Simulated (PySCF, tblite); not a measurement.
**C₂H₁₀SSeSi₂: geometry, infrared bands and NMR shifts**

Wanted: the infrared bands and NMR shifts of C₂H₁₀SSeSi₂ (`C[Se][SiH2]SC[SiH3]`), by calculation.

The runs use tblite 0.8.0 and PySCF 2.14.0, with density-fitted response routines of our own; the level of theory stands in each step. All values are computed, except where a source is named. Atoms are numbered from 0 throughout.

## (1) The starting structure

16 atoms, charge 0, multiplicity 1; geometry from: force field or distance geometry start.

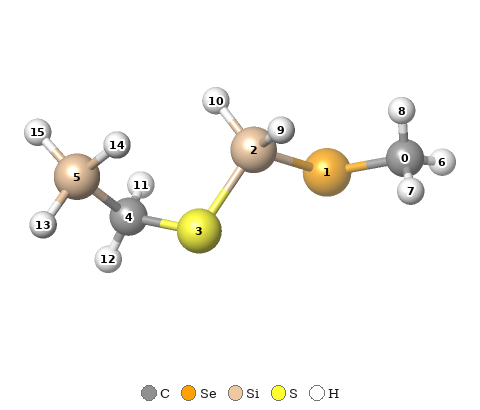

As it starts; carbon grey, selenium orange, silicon light orange, sulfur yellow, hydrogen white, atoms numbered.

## (2) Optimising the geometry with GFN2-xTB

The job: settings as JSON, then the geometry in Å.

```
{"job": {"kind": "relax", "xc": "GFN2-xTB", "basis": "xTB"}, "charge": 0, "multiplicity": 1}
C      3.991100    -0.029000     0.314900
Se     2.369100    -1.130700     0.348700
Si     0.665100     0.277100    -0.181400
S     -0.720300     0.223800     1.465100
C     -2.119300    -0.806700     0.900800
Si    -3.276600     0.351500     0.014500
H      4.868700    -0.687400     0.424900
H      3.949200     0.756800     1.118700
H      3.982900     0.455700    -0.692000
H      1.170600     1.621800    -0.427100
H      0.019200    -0.260800    -1.391000
H     -1.695500    -1.512300     0.170400
H     -2.612100    -1.340400     1.738500
H     -4.194500     0.880700     1.038200
H     -2.445600     1.472700    -0.487100
H     -3.959600    -0.264100    -1.100300
```

Command:

```
> OMP_NUM_THREADS=1 python probes_run.py task.json out
```

This one command runs all jobs of the session in turn.

The log of the run:

```text
step      E/eV     max force
  0    -524.68423    1.442
  1    -524.77515    0.651
  2    -524.82336    0.558
  3    -524.84735    0.455
  4    -524.87926    0.310
  5    -524.89057    0.196
  6    -524.89925    0.214
  7    -524.90602    0.192
  8    -524.91284    0.186
  9    -524.91930    0.248
 10    -524.92539    0.234
 11    -524.93067    0.198
 12    -524.93561    0.161
 13    -524.94048    0.226
 14    -524.94590    0.266
 15    -524.95152    0.223
 16    -524.95598    0.171
 17    -524.95927    0.139
 18    -524.96189    0.163
 19    -524.96428    0.159
 20    -524.96675    0.126
 21    -524.96891    0.116
 22    -524.97057    0.134
 23    -524.97194    0.136
 24    -524.97306    0.099
 25    -524.97385    0.077
 26    -524.97447    0.069
 27    -524.97501    0.071
 28    -524.97555    0.069
 29    -524.97607    0.066
 30    -524.97654    0.072
 31    -524.97700    0.060
 32    -524.97752    0.067
 33    -524.97819    0.064
 34    -524.97896    0.088
 35    -524.97970    0.084
 36    -524.98027    0.064
 37    -524.98072    0.054
 38    -524.98120    0.053
 39    -524.98174    0.065
 40    -524.98223    0.058
 41    -524.98264    0.052
 42    -524.98306    0.055
 43    -524.98369    0.082
 44    -524.98464    0.098
 45    -524.98576    0.085
 46    -524.98666    0.064
 47    -524.98729    0.057
 48    -524.98800    0.070
 49    -524.98897    0.088
 50    -524.99004    0.074
 51    -524.99098    0.076
 52    -524.99182    0.084
 53    -524.99280    0.082
 54    -524.99420    0.110
 55    -524.99607    0.102
 56    -524.99775    0.089
 57    -524.99764    0.161
 58    -524.99933    0.083
 59    -524.99997    0.066
 60    -525.00105    0.068
 61    -525.00363    0.088
 62    -525.00494    0.092
 63    -525.00596    0.082
 64    -525.00699    0.066
 65    -525.00844    0.088
 66    -525.00966    0.075
 67    -525.01034    0.070
 68    -525.01069    0.039
 69    -525.01100    0.047
 70    -525.01147    0.058
 71    -525.01207    0.060
 72    -525.01259    0.045
 73    -525.01282    0.035
 74    -525.01293    0.033
 75    -525.01303    0.030
 76    -525.01331    0.035
 77    -525.01356    0.047
 78    -525.01403    0.063
 79    -525.01446    0.057
 80    -525.01482    0.039
 81    -525.01505    0.036
 82    -525.01529    0.048
 83    -525.01563    0.044
 84    -525.01607    0.067
 85    -525.01593    0.097
 86    -525.01679    0.037
 87    -525.01716    0.038
 88    -525.01815    0.082
 89    -525.01858    0.075
 90    -525.01934    0.053
 91    -525.01981    0.054
 92    -525.02034    0.062
 93    -525.02097    0.103
 94    -525.02179    0.090
 95    -525.02259    0.060
 96    -525.02315    0.061
 97    -525.02358    0.069
 98    -525.02406    0.073
 99    -525.02499    0.078
100    -525.02606    0.084
101    -525.02751    0.085
102    -525.02927    0.111
103    -525.03160    0.168
104    -525.03417    0.153
105    -525.03710    0.160
106    -525.04016    0.146
107    -525.04232    0.178
108    -525.04466    0.105
109    -525.04594    0.138
110    -525.04737    0.114
111    -525.04955    0.127
112    -525.05334    0.141
113    -525.05703    0.153
114    -525.06068    0.192
115    -525.06206    0.264
116    -525.06793    0.205
117    -525.07185    0.115
118    -525.07507    0.096
119    -525.07636    0.207
120    -525.08010    0.113
121    -525.08152    0.093
122    -525.08466    0.127
123    -525.08640    0.127
124    -525.08901    0.095
125    -525.09180    0.117
126    -525.09480    0.137
127    -525.09819    0.142
128    -525.10158    0.180
129    -525.10395    0.152
130    -525.10565    0.099
131    -525.10692    0.111
132    -525.10834    0.072
133    -525.10980    0.078
134    -525.11209    0.096
135    -525.11360    0.090
136    -525.11466    0.058
137    -525.11525    0.043
138    -525.11561    0.042
139    -525.11588    0.044
140    -525.11616    0.046
141    -525.11652    0.044
142    -525.11698    0.045
143    -525.11743    0.042
144    -525.11774    0.042
145    -525.11800    0.045
146    -525.11828    0.050
147    -525.11868    0.054
148    -525.11929    0.057
149    -525.12020    0.059
150    -525.12130    0.062
151    -525.12241    0.072
152    -525.12341    0.068
153    -525.12458    0.081
154    -525.12645    0.117
155    -525.12924    0.145
156    -525.13177    0.150
157    -525.13146    0.256
158    -525.13478    0.151
159    -525.13552    0.085
160    -525.13713    0.075
161    -525.13922    0.119
162    -525.14122    0.126
163    -525.14401    0.098
164    -525.14555    0.121
165    -525.14681    0.095
166    -525.14798    0.128
167    -525.14918    0.069
168    -525.15089    0.068
169    -525.15220    0.073
170    -525.15323    0.067
171    -525.15359    0.054
172    -525.15378    0.033
173    -525.15396    0.032
174    -525.15415    0.028
175    -525.15444    0.031
176    -525.15470    0.033
177    -525.15500    0.038
178    -525.15536    0.050
179    -525.15582    0.059
180    -525.15638    0.058
181    -525.15694    0.039
182    -525.15746    0.037
183    -525.15790    0.040
184    -525.15831    0.049
185    -525.15875    0.055
186    -525.15926    0.052
187    -525.15992    0.056
188    -525.16074    0.068
189    -525.16163    0.071
190    -525.16247    0.066
191    -525.16313    0.044
192    -525.16356    0.056
193    -525.16382    0.046
194    -525.16403    0.047
195    -525.16427    0.041
196    -525.16448    0.038
197    -525.16477    0.041
198    -525.16508    0.048
199    -525.16557    0.058
200    -525.16619    0.074
201    -525.16710    0.082
202    -525.16830    0.087
203    -525.16943    0.070
204    -525.16872    0.205
205    -525.17068    0.066
206    -525.17065    0.068
207    -525.17117    0.043
208    -525.17146    0.057
209    -525.17175    0.054
210    -525.17219    0.034
211    -525.17237    0.027
212    -525.17267    0.030
213    -525.17281    0.030
214    -525.17293    0.031
215    -525.17300    0.022
216    -525.17306    0.014
217    -525.17309    0.012
218    -525.17312    0.014
219    -525.17316    0.014
220    -525.17320    0.017
221    -525.17327    0.022
222    -525.17337    0.028
223    -525.17349    0.032
224    -525.17360    0.030
225    -525.17367    0.019
226    -525.17372    0.015
227    -525.17375    0.014
228    -525.17377    0.012
229    -525.17379    0.008
```

Relaxation path: (not every step is listed)

| step | energy from step 0 (eV) | largest force (eV/Å) |
| --- | --- | --- |
| 0 | 0.0000 | 1.4421 |
| 1 | -0.0909 | 0.6508 |
| 2 | -0.1391 | 0.5581 |
| 3 | -0.1631 | 0.4551 |
| 4 | -0.1950 | 0.3095 |
| 5 | -0.2063 | 0.1959 |
| 6 | -0.2150 | 0.2143 |
| 7 | -0.2218 | 0.1923 |
| 8 | -0.2286 | 0.1856 |
| 29 | -0.2918 | 0.0664 |
| 50 | -0.3058 | 0.0744 |
| 71 | -0.3278 | 0.0597 |
| 92 | -0.3361 | 0.0621 |
| 113 | -0.3728 | 0.1525 |
| 134 | -0.4279 | 0.0958 |
| 155 | -0.4450 | 0.1454 |
| 176 | -0.4705 | 0.0333 |
| 197 | -0.4805 | 0.0414 |
| 218 | -0.4889 | 0.0140 |
| 224 | -0.4894 | 0.0297 |
| 225 | -0.4894 | 0.0193 |
| 226 | -0.4895 | 0.0151 |
| 227 | -0.4895 | 0.0142 |
| 228 | -0.4895 | 0.0116 |
| 229 | -0.4896 | 0.0081 |

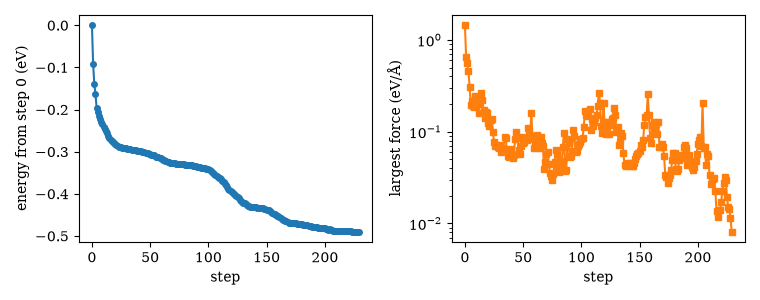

Energy and largest force along the relaxation.

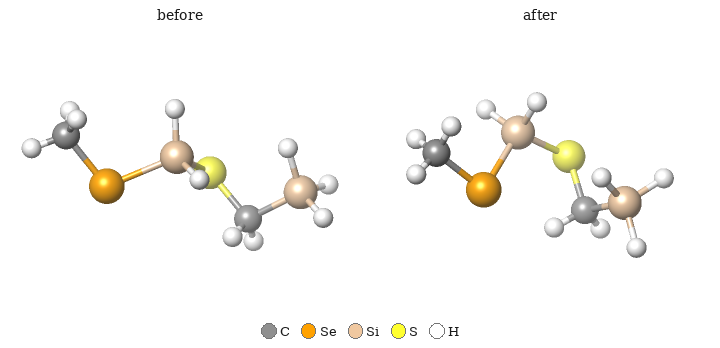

Before and after, at one scale.

Distances of close pairs at the start and the end, largest changes first:

| bond | before (Å) | after (Å) | change (Å) |
| --- | --- | --- | --- |
| C4–Si5 | 1.862 | 1.905 | +0.044 |
| C0–H7 | 1.125 | 1.086 | -0.039 |
| C0–H8 | 1.118 | 1.086 | -0.031 |
| C4–H12 | 1.109 | 1.088 | -0.021 |
| Si2–S3 | 2.152 | 2.132 | -0.021 |
| Si5–H14 | 1.483 | 1.465 | -0.018 |
| Si5–H15 | 1.445 | 1.462 | +0.017 |
| C0–H6 | 1.103 | 1.086 | -0.017 |

The next job starts from the end point, and lists it.

## (3) Harmonic vibrations with GFN2-xTB

The job: settings as JSON, then the geometry in Å.

```
{"job": {"kind": "ir", "xc": "GFN2-xTB", "basis": "xTB"}, "charge": 0, "multiplicity": 1}
C      3.186935    -0.353676    -0.470998
Se     1.410523    -0.966907     0.042830
Si     0.743285     1.030229     0.909463
S     -1.116490     0.852914     1.936478
C     -1.899492    -0.601694     1.145472
Si    -2.715881    -0.162385    -0.519154
H      3.682370    -1.179216    -0.973374
H      3.742866    -0.072911     0.419111
H      3.094901     0.492237    -1.146475
H      1.703257     1.478849     1.911069
H      0.639903     1.990620    -0.190954
H     -1.135539    -1.374900     1.050103
H     -2.632098    -0.946964     1.871701
H     -3.688516     0.900068    -0.276529
H     -1.671009     0.302569    -1.434027
H     -3.352613    -1.379888    -1.018645
```

The log of the run:

```text
mode    cm-1     km/mol
  1      34.4      4.09
  2      37.6      1.90
  3      66.3      2.94
  4      97.4      0.77
  5     114.2      1.21
  6     134.7      0.01
  7     153.6      0.75
  8     175.1      3.38
  9     231.2      0.16
 10     372.7     27.96
 11     453.8     51.95
 12     503.4      5.37
 13     513.2     26.22
 14     538.6     55.47
 15     553.5     14.29
 16     574.0     16.55
 17     659.7    413.32
 18     676.0    158.65
 19     726.6      4.67
 20     760.3    154.25
 21     763.1    352.25
 22     774.0    177.30
 23     783.1    314.80
 24     785.8     49.58
 25     893.7      5.31
 26     894.1     18.61
 27    1073.3     13.78
 28    1174.0      1.05
 29    1295.9     13.70
 30    1431.7      2.66
 31    1437.6      4.74
 32    1443.1      7.72
 33    2231.3    187.39
 34    2258.2    248.67
 35    2281.5    305.10
 36    2293.9    171.77
 37    2296.9    242.51
 38    2947.3     24.76
 39    3006.3      7.65
 40    3013.5      6.57
 41    3022.4     14.09
 42    3037.5      8.59
```

The strongest bands and the atoms that carry them (share of the mass-weighted mode):

| cm⁻¹ | km/mol | atoms |
| --- | --- | --- |
| 660 | 413.3 | H10 36 %, H9 24 %, C4 18 % |
| 763 | 352.2 | H9 32 %, H10 32 %, H15 12 %, H13 10 % |
| 774 | 177.3 | H14 36 %, H13 22 %, C4 19 % |
| 783 | 314.8 | H14 22 %, H13 21 %, Si5 18 %, C4 11 % |
| 2231 | 187.4 | H10 92 % |
| 2258 | 248.7 | H14 93 % |
| 2282 | 305.1 | H15 95 % |
| 2297 | 242.5 | H13 93 % |

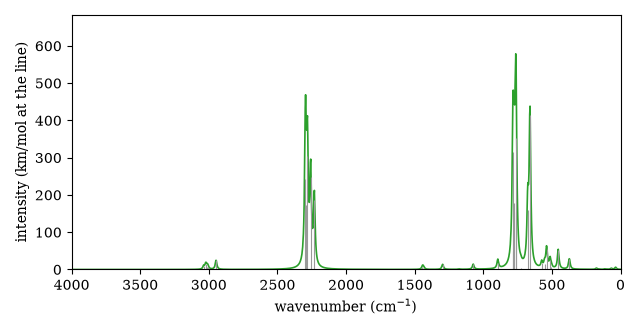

The infrared spectrum from these modes, unscaled. Lines are broadened to a width of 14 cm⁻¹ (Lorentzian).

## (4) NMR shieldings: PBE0/pcSseg-1

Same as in step 3 but for these lines:

```diff
@@ -1,2 +1,2 @@
-{"job": {"kind": "ir", "xc": "GFN2-xTB", "basis": "xTB"}, "charge": 0, "multiplicity": 1}
+{"job": {"kind": "nmr", "xc": "PBE0", "basis": "pcSseg-1"}, "charge": 0, "multiplicity": 1}
 C      3.186935    -0.353676    -0.470998
```

Method: GIAO PBE0/pcSseg-1 NMR shielding, non-relativistic, gas phase.

The log of the run:

```text
coarse grid: 61552 points
cycle   1  E = -3459.8857627190  dE = -7.745e-01  |g| = 7.032e-01  |ddm| = 3.725e+00
cycle   2  E = -3459.8895999984  dE = -3.837e-03  |g| = 4.488e-01  |ddm| = 7.051e-01
cycle   3  E = -3459.9135820206  dE = -2.398e-02  |g| = 1.361e-01  |ddm| = 4.991e-01
cycle   4  E = -3459.9182840838  dE = -4.702e-03  |g| = 3.080e-02  |ddm| = 1.749e-01
cycle   5  E = -3459.9185168472  dE = -2.328e-04  |g| = 6.000e-03  |ddm| = 3.229e-02
cycle   6  E = -3459.9185252917  dE = -8.444e-06  |g| = 1.312e-03  |ddm| = 8.645e-03
final grid: 124808 points
cycle   7  E = -3459.9185141621  dE =  1.486e-07  |g| = 1.612e-03  |ddm| = 4.591e-03
cycle   8  E = -3459.9185137141  dE =  4.480e-07  |g| = 2.083e-03  |ddm| = 4.984e-03
cycle   9  E = -3459.9185149034  dE = -1.189e-06  |g| = 1.353e-04  |ddm| = 2.690e-03
cycle  10  E = -3459.9185149077  dE = -4.307e-09  |g| = 2.918e-05  |ddm| = 1.621e-04
cycle  11  E = -3459.9185149079  dE = -1.983e-10  |g| = 2.807e-06  |ddm| = 3.114e-05
converged SCF energy = -3459.9185149079

GIAO shielding tensors (ppm)
atom      isotropic    diamagn.    paramagn.     s11        s22        s33       span
  0 C      180.106     247.379     -67.272    171.848    174.194    194.277     22.429
  1 Se    2115.704    3004.242    -888.539   1833.158   1938.709   2575.244    742.086
  2 Si     355.748     879.642    -523.894    299.410    347.177    420.658    121.247
  3 S      695.237    1058.547    -363.309    576.501    653.679    855.531    279.030
  4 C      176.768     255.863     -79.095    161.863    172.623    195.819     33.956
  5 Si     419.326     879.903    -460.576    386.777    410.786    460.416     73.639
  6 H       29.807      28.237       1.570     23.107     26.544     39.770     16.663
  7 H       29.708      28.228       1.480     22.677     27.172     39.276     16.599
  8 H       29.851      29.382       0.469     22.824     27.514     39.216     16.391
  9 H       26.347      29.129      -2.782     21.905     24.759     32.375     10.470
 10 H       25.899      29.677      -3.777     21.406     24.541     31.751     10.345
 11 H       30.037      33.893      -3.856     22.948     31.489     35.674     12.727
 12 H       29.877      30.183      -0.307     23.508     27.546     38.577     15.069
 13 H       27.853      29.111      -1.258     24.271     25.866     33.422      9.151
 14 H       27.655      29.656      -2.002     23.115     29.153     30.695      7.580
 15 H       27.674      29.075      -1.401     23.967     24.849     34.206     10.239
```

It took 63 s on 1 thread of Arm Neoverse N1, shared host; peak memory 0.83 GiB.

The references, computed at this level on geometries of the same kind, shield at (ppm): 1H TMS 31.72, 13C TMS 186.9, 29Si TMS 349.2, 77Se Me2Se 1758, 33S CS2 504. Their shielding less the atom's gives the shift. The references are single molecules in the gas phase. Atoms listed in one row are averaged.

| atoms | environment | σ (ppm) | δ (ppm) |
| --- | --- | --- | --- |
| C4 | sp3 CH2 bonded to S and Si | 176.8 | 10.2 |
| C0 | methyl carbon bonded to Se | 180.1 | 6.8 |
| H9, H10 | hydrogen on a silicon bonded to S, Se | 26.12 | 5.59 |
| H13, H14, H15 | hydrogen on a silicon bonded to C | 27.73 | 3.99 |
| H6, H7, H8 | hydrogen on a methyl carbon bonded to Se | 29.79 | 1.93 |
| H11, H12 | hydrogen on an sp3 CH2 bonded to S and Si | 29.96 | 1.76 |
| Se1 | selenium bonded to C, Si | 2116 | -357 |
| Si2 | silicon bonded to S, Se, 2 H | 355.7 | -6.6 |
| Si5 | silicon bonded to C, 3 H | 419.3 | -70.2 |
| S3 | sulfur bonded to C, Si | 695 | -192 |

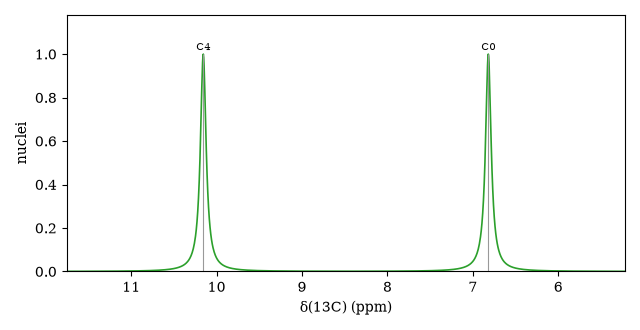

13C lines at the computed shifts, without couplings. Lines are broadened to a width of 0.08 ppm (Lorentzian).

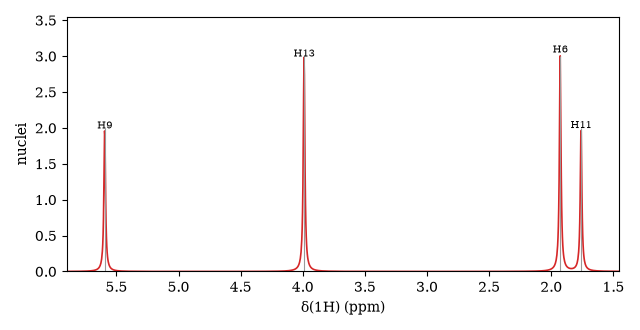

1H lines at the computed shifts, without couplings. Lines are broadened to a width of 0.02 ppm (Lorentzian).

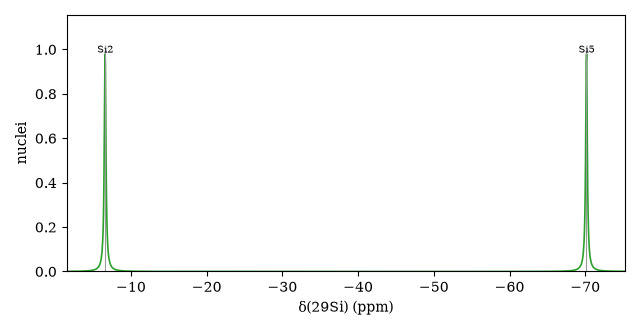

29Si lines at the computed shifts, without couplings. Lines are broadened to a width of 0.25 ppm (Lorentzian).

Charges from the same density, by scheme (e):

| atoms | Mulliken | IAO | Hirshfeld | ESP fit |
| --- | --- | --- | --- | --- |
| C0 | -0.34 | -0.53 | -0.13 | -0.48 |
| Se1 | -0.40 | -0.11 | -0.04 | -0.14 |
| Si2 | 0.58 | 0.55 | 0.26 | 0.14 |
| S3 | -0.27 | -0.16 | -0.08 | -0.20 |
| C4 | -0.64 | -0.61 | -0.16 | -0.44 |
| Si5 | 0.53 | 0.61 | 0.30 | 0.51 |

ESP fit charges:

C0 -0.48; Se1 -0.14; Si2 0.14; S3 -0.20; C4 -0.44; Si5 0.51; H6 0.23; H7 0.16; H8 0.17; H9 0.02; H10 0.01; H11 0.16; H12 0.22; H13 -0.10; H14 -0.12; H15 -0.12

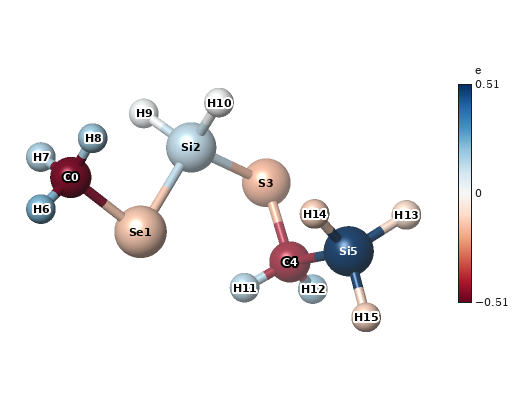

ESP fit charges, as colours on the atoms.

Mayer bond orders: C0–Se1 1.02, Se1–Si2 0.94, Si2–S3 0.99, S3–C4 0.98, C4–Si5 0.87.

## (5) Results

| quantity | value |
| --- | --- |
| strongest single infrared mode (GFN2-xTB) | 660 cm⁻¹, 413 km/mol |
| zero-point energy (GFN2-xTB) | 66.5 kcal/mol |
| 13C shifts against TMS (PBE0/pcSseg-1) | 10.2, 6.8 ppm |
| 1H shifts against TMS (PBE0/pcSseg-1, means over atoms taken as alike) | 5.59, 3.99, 1.93, 1.76 ppm |
| 77Se shifts against Me2Se (PBE0/pcSseg-1) | -357 ppm |
| 29Si shifts against TMS (PBE0/pcSseg-1) | -6.6, -70.2 ppm |
| 33S shifts against CS2 (PBE0/pcSseg-1) | -192 ppm |

Relaxing lowered the energy by 0.490 eV in 229 steps; the close pair that moved most is C4–Si5, from 1.862 to 1.905 Å. No mode is imaginary among the 42: a minimum at this level. The strongest single mode, at 660 cm⁻¹, is spread over several atoms, H10, H9, C4 among them. Unscaled tight-binding wavenumbers are off by several per cent, some by more. Its intensities can rank the bands wrongly. At PBE0/pcSseg-1: The widest tensor belongs to Se1: span 742 ppm, with a paramagnetic part of -889 ppm. Spin-orbit coupling is left out, which matters for shieldings and couplings at and beside the heavy atoms.
